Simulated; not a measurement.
**Molecular dynamics of C$_{4}$H$_{9}$ClO (part 1 of 5)**

System: C$_{4}$H$_{9}$ClO, SMILES CC(O)CCCl.
Method: RKS CAM-B3LYP-D4/STO-3G.

It belongs to a series of runs on one base structure; here: dynamics from the start. Figures and captions count atoms from 1; the log counts them from 0 in places.

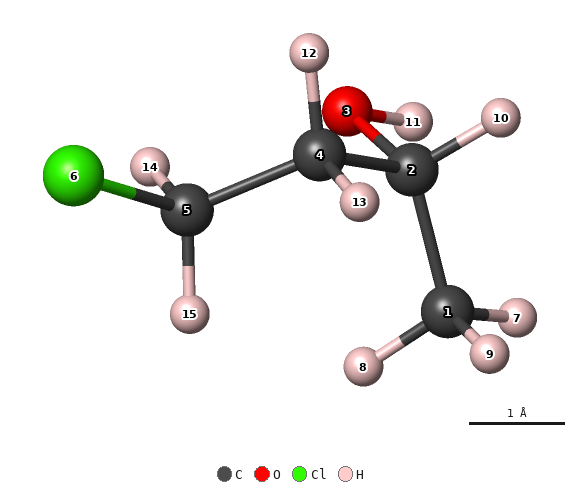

*The input geometry (ball-and-stick view, seen at a tilt; atoms are numbered from 1 in the order of the input).*

Input:
```yaml
crystal:
  periodic: [false, false, false]
  atoms:
    - { symbol: C, position_ang: [-0.014871, -1.065394, 1.29055] }
    - { symbol: C, position_ang: [0.819474, -0.415829, 0.141144] }
    - { symbol: O, position_ang: [0.743403, -1.182255, -1.102482] }
    - { symbol: C, position_ang: [0.323607, 1.023681, -0.213008] }
    - { symbol: C, position_ang: [-1.073284, 0.976607, -0.876269] }
    - { symbol: Cl, position_ang: [-1.570736, 2.639029, -1.472021] }
    - { symbol: H, position_ang: [0.403947, -2.044868, 1.555273] }
    - { symbol: H, position_ang: [-1.057721, -1.206546, 0.983174] }
    - { symbol: H, position_ang: [0.008238, -0.427174, 2.182417] }
    - { symbol: H, position_ang: [1.871831, -0.326753, 0.493021] }
    - { symbol: H, position_ang: [1.104901, -2.092255, -0.811449] }
    - { symbol: H, position_ang: [1.034606, 1.478846, -0.917384] }
    - { symbol: H, position_ang: [0.29334, 1.642432, 0.695029] }
    - { symbol: H, position_ang: [-1.056569, 0.302207, -1.747798] }
    - { symbol: H, position_ang: [-1.852065, 0.647672, -0.170896] }
basis:
  gaussian: { orbitals: STO-3G }
hamiltonian:
  xc: cam_b3lyp
  dispersion: d4
md:
  timestep: 0.5
  n_steps: 122
  ensemble: nve
  temperature: 700.0
  initial_velocities: maxwell_boltzmann
  seed: 981532
  masses: [{ species: H, mass: 10.0 }]
scf:
  lower_state_search: "off"
```

Run on 1 thread of an x86-64 CPU, shared host.

Launch command:
```bash
dft run input.yaml --threads 1 --pin off --max-ram 2048MiB --backend cpu --events-out ev --progress --plain --runs-dir out
```

Log:
```
Engine: dft, x86_64-unknown-linux-gnu
Functional definition: CAM-B3LYP
  parameter alpha = 0.19
  parameter beta = 0.46
  parameter omega = 0.33/bohr
  parameter ac = 0.81
  exchange = (1 - alpha - beta)*b88_x + beta*b88_x_sr(omega) + alpha*exact_x + beta*exact_x_lr(omega)
  correlation = (1 - ac)*vwn5_c + ac*lyp_c
these checks for a lower state are left out or cut short: stability, starts, cluster_reference, orbital_swaps, neighbouring_geometries, increment
639 factors; integrals over basis functions are off by at most 1.4e-5 eV
269 factors; integrals over basis functions are off by at most 5.3e-7 eV
mean field evaluation 1: about -18642.2681 eV, gradient 2.5e1 eV
mean field evaluation 2: about -18643.3969 eV, gradient 2.0e1 eV
mean field evaluation 4: about -18644.5555 eV, gradient 3.6e-1 eV
mean field evaluation 8: about -18644.4785 eV, gradient 3.1e-3 eV
mean field -18644.47854819 eV, -685.1719489646 hartree, gradient 9.5e-6 eV, S^2 0.000000; 0 other end points of the search recorded, 0 dependent functions left out
the calculation of the forces begins
reference -18644.47865559 eV, -685.1719529115 hartree; 29, 29 occupied and 14, 14 virtual orbitals, 639 factors
md step     0: t =     0.00 fs  T =   700.0 K  F+E_penalty+E_count = -18644.73997140 eV  E_kin = 1.176266 eV  conserved = -18643.56370541 eV  (12 SCF iters)
these checks for a lower state are left out or cut short: stability, starts, cluster_reference, orbital_swaps, neighbouring_geometries, increment
639 factors; integrals over basis functions are off by at most 1.4e-5 eV
269 factors; integrals over basis functions are off by at most 5.3e-7 eV
mean field evaluation 16: about -18644.5502 eV, gradient 9.1e-4 eV
mean field -18644.47190763 eV, -685.1717049285 hartree, gradient 2.0e-6 eV, S^2 0.000000; 0 other end points of the search recorded, 0 dependent functions left out
the calculation of the forces begins
reference -18644.47201501 eV, -685.1717088746 hartree; 29, 29 occupied and 14, 14 virtual orbitals, 639 factors
md step     1: t =     0.50 fs  T =   696.1 K  F+E_penalty+E_count = -18644.73345603 eV  E_kin = 1.169791 eV  conserved = -18643.56366461 eV  (18 SCF iters)
[... from here on the SCF iterations and repeated set-up lines of each step are left out, up to the last step ...]
md step     2: t =     1.00 fs  T =   684.8 K  F+E_penalty+E_count = -18644.71437579 eV  E_kin = 1.150797 eV  conserved = -18643.56357829 eV  (18 SCF iters)
md step     3: t =     1.50 fs  T =   666.9 K  F+E_penalty+E_count = -18644.68404510 eV  E_kin = 1.120590 eV  conserved = -18643.56345485 eV  (18 SCF iters)
md step     4: t =     2.00 fs  T =   643.4 K  F+E_penalty+E_count = -18644.64438119 eV  E_kin = 1.081078 eV  conserved = -18643.56330358 eV  (18 SCF iters)
md step     5: t =     2.50 fs  T =   615.7 K  F+E_penalty+E_count = -18644.59774838 eV  E_kin = 1.034613 eV  conserved = -18643.56313563 eV  (18 SCF iters)
md step     6: t =     3.00 fs  T =   585.5 K  F+E_penalty+E_count = -18644.54678175 eV  E_kin = 0.983819 eV  conserved = -18643.56296321 eV  (12 SCF iters)
md step     7: t =     3.50 fs  T =   554.3 K  F+E_penalty+E_count = -18644.49420166 eV  E_kin = 0.931405 eV  conserved = -18643.56279676 eV  (13 SCF iters)
md step     8: t =     4.00 fs  T =   523.7 K  F+E_penalty+E_count = -18644.44263852 eV  E_kin = 0.879991 eV  conserved = -18643.56264704 eV  (13 SCF iters)
md step     9: t =     4.50 fs  T =   495.1 K  F+E_penalty+E_count = -18644.39446925 eV  E_kin = 0.831947 eV  conserved = -18643.56252203 eV  (13 SCF iters)
md step    10: t =     5.00 fs  T =   469.7 K  F+E_penalty+E_count = -18644.35168484 eV  E_kin = 0.789257 eV  conserved = -18643.56242789 eV  (12 SCF iters)
md step    11: t =     5.50 fs  T =   448.4 K  F+E_penalty+E_count = -18644.31579136 eV  E_kin = 0.753423 eV  conserved = -18643.56236799 eV  (12 SCF iters)
md step    12: t =     6.00 fs  T =   431.7 K  F+E_penalty+E_count = -18644.28775238 eV  E_kin = 0.725409 eV  conserved = -18643.56234332 eV  (12 SCF iters)
md step    13: t =     6.50 fs  T =   419.9 K  F+E_penalty+E_count = -18644.26797219 eV  E_kin = 0.705620 eV  conserved = -18643.56235201 eV  (12 SCF iters)
md step    14: t =     7.00 fs  T =   413.0 K  F+E_penalty+E_count = -18644.25631972 eV  E_kin = 0.693929 eV  conserved = -18643.56239090 eV  (12 SCF iters)
md step    15: t =     7.50 fs  T =   410.5 K  F+E_penalty+E_count = -18644.25218323 eV  E_kin = 0.689729 eV  conserved = -18643.56245471 eV  (12 SCF iters)
md step    16: t =     8.00 fs  T =   411.8 K  F+E_penalty+E_count = -18644.25455206 eV  E_kin = 0.692015 eV  conserved = -18643.56253720 eV  (12 SCF iters)
md step    17: t =     8.50 fs  T =   416.3 K  F+E_penalty+E_count = -18644.26211419 eV  E_kin = 0.699482 eV  conserved = -18643.56263187 eV  (12 SCF iters)
md step    18: t =     9.00 fs  T =   422.9 K  F+E_penalty+E_count = -18644.27336148 eV  E_kin = 0.710629 eV  conserved = -18643.56273214 eV  (12 SCF iters)
md step    19: t =     9.50 fs  T =   430.8 K  F+E_penalty+E_count = -18644.28669660 eV  E_kin = 0.723865 eV  conserved = -18643.56283183 eV  (13 SCF iters)
md step    20: t =    10.00 fs  T =   439.0 K  F+E_penalty+E_count = -18644.30053589 eV  E_kin = 0.737610 eV  conserved = -18643.56292544 eV  (13 SCF iters)
md step    21: t =    10.50 fs  T =   446.6 K  F+E_penalty+E_count = -18644.31340318 eV  E_kin = 0.750397 eV  conserved = -18643.56300647 eV  (13 SCF iters)
md step    22: t =    11.00 fs  T =   452.8 K  F+E_penalty+E_count = -18644.32401952 eV  E_kin = 0.760948 eV  conserved = -18643.56307116 eV  (18 SCF iters)
md step    23: t =    11.50 fs  T =   457.2 K  F+E_penalty+E_count = -18644.33137475 eV  E_kin = 0.768259 eV  conserved = -18643.56311547 eV  (18 SCF iters)
md step    24: t =    12.00 fs  T =   459.2 K  F+E_penalty+E_count = -18644.33478972 eV  E_kin = 0.771653 eV  conserved = -18643.56313656 eV  (18 SCF iters)
md step    25: t =    12.50 fs  T =   458.7 K  F+E_penalty+E_count = -18644.33396003 eV  E_kin = 0.770827 eV  conserved = -18643.56313270 eV  (18 SCF iters)
md step    26: t =    13.00 fs  T =   455.8 K  F+E_penalty+E_count = -18644.32897995 eV  E_kin = 0.765876 eV  conserved = -18643.56310427 eV  (19 SCF iters)
md step    27: t =    13.50 fs  T =   450.7 K  F+E_penalty+E_count = -18644.32034206 eV  E_kin = 0.757286 eV  conserved = -18643.56305600 eV  (19 SCF iters)
md step    28: t =    14.00 fs  T =   443.9 K  F+E_penalty+E_count = -18644.30889324 eV  E_kin = 0.745908 eV  conserved = -18643.56298549 eV  (19 SCF iters)
md step    29: t =    14.50 fs  T =   436.1 K  F+E_penalty+E_count = -18644.29578814 eV  E_kin = 0.732887 eV  conserved = -18643.56290151 eV  (18 SCF iters)
md step    30: t =    15.00 fs  T =   428.2 K  F+E_penalty+E_count = -18644.28238054 eV  E_kin = 0.719568 eV  conserved = -18643.56281259 eV  (18 SCF iters)
md step    31: t =    15.50 fs  T =   421.0 K  F+E_penalty+E_count = -18644.27009868 eV  E_kin = 0.707371 eV  conserved = -18643.56272749 eV  (13 SCF iters)
md step    32: t =    16.00 fs  T =   415.2 K  F+E_penalty+E_count = -18644.26030194 eV  E_kin = 0.697646 eV  conserved = -18643.56265585 eV  (13 SCF iters)
md step    33: t =    16.50 fs  T =   411.5 K  F+E_penalty+E_count = -18644.25413025 eV  E_kin = 0.691524 eV  conserved = -18643.56260659 eV  (13 SCF iters)
md step    34: t =    17.00 fs  T =   410.5 K  F+E_penalty+E_count = -18644.25236587 eV  E_kin = 0.689779 eV  conserved = -18643.56258675 eV  (13 SCF iters)
md step    35: t =    17.50 fs  T =   412.2 K  F+E_penalty+E_count = -18644.25532476 eV  E_kin = 0.692725 eV  conserved = -18643.56259994 eV  (12 SCF iters)
md step    36: t =    18.00 fs  T =   416.7 K  F+E_penalty+E_count = -18644.26279589 eV  E_kin = 0.700149 eV  conserved = -18643.56264691 eV  (12 SCF iters)
md step    37: t =    18.50 fs  T =   423.3 K  F+E_penalty+E_count = -18644.27403506 eV  E_kin = 0.711311 eV  conserved = -18643.56272423 eV  (12 SCF iters)
md step    38: t =    19.00 fs  T =   431.4 K  F+E_penalty+E_count = -18644.28781922 eV  E_kin = 0.724995 eV  conserved = -18643.56282379 eV  (12 SCF iters)
md step    39: t =    19.50 fs  T =   440.2 K  F+E_penalty+E_count = -18644.30256150 eV  E_kin = 0.739623 eV  conserved = -18643.56293828 eV  (12 SCF iters)
md step    40: t =    20.00 fs  T =   448.4 K  F+E_penalty+E_count = -18644.31645732 eV  E_kin = 0.753402 eV  conserved = -18643.56305541 eV  (12 SCF iters)
md step    41: t =    20.50 fs  T =   455.0 K  F+E_penalty+E_count = -18644.32766603 eV  E_kin = 0.764503 eV  conserved = -18643.56316338 eV  (13 SCF iters)
md step    42: t =    21.00 fs  T =   459.0 K  F+E_penalty+E_count = -18644.33449252 eV  E_kin = 0.771241 eV  conserved = -18643.56325180 eV  (18 SCF iters)
md step    43: t =    21.50 fs  T =   459.6 K  F+E_penalty+E_count = -18644.33555319 eV  E_kin = 0.772241 eV  conserved = -18643.56331220 eV  (17 SCF iters)
md step    44: t =    22.00 fs  T =   456.2 K  F+E_penalty+E_count = -18644.32991032 eV  E_kin = 0.766572 eV  conserved = -18643.56333857 eV  (17 SCF iters)
md step    45: t =    22.50 fs  T =   448.6 K  F+E_penalty+E_count = -18644.31716378 eV  E_kin = 0.753835 eV  conserved = -18643.56332893 eV  (17 SCF iters)
md step    46: t =    23.00 fs  T =   436.9 K  F+E_penalty+E_count = -18644.29748911 eV  E_kin = 0.734205 eV  conserved = -18643.56328381 eV  (17 SCF iters)
md step    47: t =    23.50 fs  T =   421.6 K  F+E_penalty+E_count = -18644.27162560 eV  E_kin = 0.708418 eV  conserved = -18643.56320732 eV  (17 SCF iters)
md step    48: t =    24.00 fs  T =   403.3 K  F+E_penalty+E_count = -18644.24081244 eV  E_kin = 0.677707 eV  conserved = -18643.56310592 eV  (18 SCF iters)
md step    49: t =    24.50 fs  T =   383.1 K  F+E_penalty+E_count = -18644.20668364 eV  E_kin = 0.643695 eV  conserved = -18643.56298861 eV  (12 SCF iters)
md step    50: t =    25.00 fs  T =   362.0 K  F+E_penalty+E_count = -18644.17112937 eV  E_kin = 0.608265 eV  conserved = -18643.56286486 eV  (12 SCF iters)
md step    51: t =    25.50 fs  T =   341.2 K  F+E_penalty+E_count = -18644.13614154 eV  E_kin = 0.573397 eV  conserved = -18643.56274468 eV  (12 SCF iters)
md step    52: t =    26.00 fs  T =   322.0 K  F+E_penalty+E_count = -18644.10365517 eV  E_kin = 0.541018 eV  conserved = -18643.56263718 eV  (12 SCF iters)
md step    53: t =    26.50 fs  T =   305.2 K  F+E_penalty+E_count = -18644.07540317 eV  E_kin = 0.512853 eV  conserved = -18643.56254998 eV  (12 SCF iters)
md step    54: t =    27.00 fs  T =   291.8 K  F+E_penalty+E_count = -18644.05279536 eV  E_kin = 0.490307 eV  conserved = -18643.56248841 eV  (12 SCF iters)
md step    55: t =    27.50 fs  T =   282.3 K  F+E_penalty+E_count = -18644.03683165 eV  E_kin = 0.474376 eV  conserved = -18643.56245546 eV  (12 SCF iters)
md step    56: t =    28.00 fs  T =   277.1 K  F+E_penalty+E_count = -18644.02805247 eV  E_kin = 0.465601 eV  conserved = -18643.56245189 eV  (12 SCF iters)
md step    57: t =    28.50 fs  T =   276.2 K  F+E_penalty+E_count = -18644.02652568 eV  E_kin = 0.464049 eV  conserved = -18643.56247636 eV  (12 SCF iters)
md step    58: t =    29.00 fs  T =   279.3 K  F+E_penalty+E_count = -18644.03186648 eV  E_kin = 0.469341 eV  conserved = -18643.56252592 eV  (12 SCF iters)
md step    59: t =    29.50 fs  T =   286.1 K  F+E_penalty+E_count = -18644.04328422 eV  E_kin = 0.480688 eV  conserved = -18643.56259644 eV  (12 SCF iters)
md step    60: t =    30.00 fs  T =   295.7 K  F+E_penalty+E_count = -18644.05965005 eV  E_kin = 0.496968 eV  conserved = -18643.56268250 eV  (12 SCF iters)
md step    61: t =    30.50 fs  T =   307.6 K  F+E_penalty+E_count = -18644.07958165 eV  E_kin = 0.516803 eV  conserved = -18643.56277833 eV  (12 SCF iters)
md step    62: t =    31.00 fs  T =   320.6 K  F+E_penalty+E_count = -18644.10153877 eV  E_kin = 0.538661 eV  conserved = -18643.56287748 eV  (12 SCF iters)
md step    63: t =    31.50 fs  T =   333.8 K  F+E_penalty+E_count = -18644.12392737 eV  E_kin = 0.560954 eV  conserved = -18643.56297334 eV  (13 SCF iters)
md step    64: t =    32.00 fs  T =   346.4 K  F+E_penalty+E_count = -18644.14520653 eV  E_kin = 0.582147 eV  conserved = -18643.56305906 eV  (13 SCF iters)
md step    65: t =    32.50 fs  T =   357.6 K  F+E_penalty+E_count = -18644.16399456 eV  E_kin = 0.600865 eV  conserved = -18643.56312910 eV  (13 SCF iters)
md step    66: t =    33.00 fs  T =   366.6 K  F+E_penalty+E_count = -18644.17916303 eV  E_kin = 0.615985 eV  conserved = -18643.56317831 eV  (13 SCF iters)
md step    67: t =    33.50 fs  T =   373.0 K  F+E_penalty+E_count = -18644.18991559 eV  E_kin = 0.626712 eV  conserved = -18643.56320342 eV  (13 SCF iters)
md step    68: t =    34.00 fs  T =   376.5 K  F+E_penalty+E_count = -18644.19584017 eV  E_kin = 0.632637 eV  conserved = -18643.56320314 eV  (13 SCF iters)
md step    69: t =    34.50 fs  T =   377.1 K  F+E_penalty+E_count = -18644.19692960 eV  E_kin = 0.633751 eV  conserved = -18643.56317837 eV  (19 SCF iters)
md step    70: t =    35.00 fs  T =   375.2 K  F+E_penalty+E_count = -18644.19356702 eV  E_kin = 0.630435 eV  conserved = -18643.56313203 eV  (19 SCF iters)
md step    71: t =    35.50 fs  T =   371.0 K  F+E_penalty+E_count = -18644.18647697 eV  E_kin = 0.623408 eV  conserved = -18643.56306906 eV  (19 SCF iters)
md step    72: t =    36.00 fs  T =   365.2 K  F+E_penalty+E_count = -18644.17664621 eV  E_kin = 0.613650 eV  conserved = -18643.56299622 eV  (19 SCF iters)
md step    73: t =    36.50 fs  T =   358.4 K  F+E_penalty+E_count = -18644.16522090 eV  E_kin = 0.602301 eV  conserved = -18643.56292008 eV  (19 SCF iters)
md step    74: t =    37.00 fs  T =   351.4 K  F+E_penalty+E_count = -18644.15339578 eV  E_kin = 0.590547 eV  conserved = -18643.56284867 eV  (13 SCF iters)
md step    75: t =    37.50 fs  T =   344.9 K  F+E_penalty+E_count = -18644.14229920 eV  E_kin = 0.579510 eV  conserved = -18643.56278887 eV  (13 SCF iters)
md step    76: t =    38.00 fs  T =   339.3 K  F+E_penalty+E_count = -18644.13288922 eV  E_kin = 0.570145 eV  conserved = -18643.56274453 eV  (13 SCF iters)
md step    77: t =    38.50 fs  T =   335.1 K  F+E_penalty+E_count = -18644.12587497 eV  E_kin = 0.563155 eV  conserved = -18643.56272003 eV  (12 SCF iters)
md step    78: t =    39.00 fs  T =   332.6 K  F+E_penalty+E_count = -18644.12165628 eV  E_kin = 0.558940 eV  conserved = -18643.56271610 eV  (12 SCF iters)
md step    79: t =    39.50 fs  T =   331.8 K  F+E_penalty+E_count = -18644.12029984 eV  E_kin = 0.557567 eV  conserved = -18643.56273245 eV  (12 SCF iters)
md step    80: t =    40.00 fs  T =   332.5 K  F+E_penalty+E_count = -18644.12154417 eV  E_kin = 0.558776 eV  conserved = -18643.56276796 eV  (12 SCF iters)
md step    81: t =    40.50 fs  T =   334.5 K  F+E_penalty+E_count = -18644.12483200 eV  E_kin = 0.562014 eV  conserved = -18643.56281806 eV  (13 SCF iters)
md step    82: t =    41.00 fs  T =   337.1 K  F+E_penalty+E_count = -18644.12937553 eV  E_kin = 0.566498 eV  conserved = -18643.56287764 eV  (13 SCF iters)
md step    83: t =    41.50 fs  T =   340.0 K  F+E_penalty+E_count = -18644.13424019 eV  E_kin = 0.571300 eV  conserved = -18643.56293992 eV  (13 SCF iters)
md step    84: t =    42.00 fs  T =   342.5 K  F+E_penalty+E_count = -18644.13844686 eV  E_kin = 0.575449 eV  conserved = -18643.56299826 eV  (13 SCF iters)
md step    85: t =    42.50 fs  T =   344.0 K  F+E_penalty+E_count = -18644.14107860 eV  E_kin = 0.578033 eV  conserved = -18643.56304583 eV  (13 SCF iters)
md step    86: t =    43.00 fs  T =   344.2 K  F+E_penalty+E_count = -18644.14138596 eV  E_kin = 0.578309 eV  conserved = -18643.56307735 eV  (13 SCF iters)
md step    87: t =    43.50 fs  T =   342.7 K  F+E_penalty+E_count = -18644.13888284 eV  E_kin = 0.575787 eV  conserved = -18643.56309605 eV  (13 SCF iters)
md step    88: t =    44.00 fs  T =   339.4 K  F+E_penalty+E_count = -18644.13338143 eV  E_kin = 0.570297 eV  conserved = -18643.56308483 eV  (13 SCF iters)
md step    89: t =    44.50 fs  T =   334.5 K  F+E_penalty+E_count = -18644.12506804 eV  E_kin = 0.562016 eV  conserved = -18643.56305163 eV  (13 SCF iters)
md step    90: t =    45.00 fs  T =   328.2 K  F+E_penalty+E_count = -18644.11446544 eV  E_kin = 0.551466 eV  conserved = -18643.56299951 eV  (14 SCF iters)
md step    91: t =    45.50 fs  T =   321.0 K  F+E_penalty+E_count = -18644.10239331 eV  E_kin = 0.539460 eV  conserved = -18643.56293363 eV  (14 SCF iters)
md step    92: t =    46.00 fs  T =   313.6 K  F+E_penalty+E_count = -18644.08988732 eV  E_kin = 0.527027 eV  conserved = -18643.56286058 eV  (14 SCF iters)
```

The CAM-B3LYP-D4/STO-3G dynamics run behind this (15 atoms in its input) needed 14 min on one thread (processor not recorded). The program was a development build.
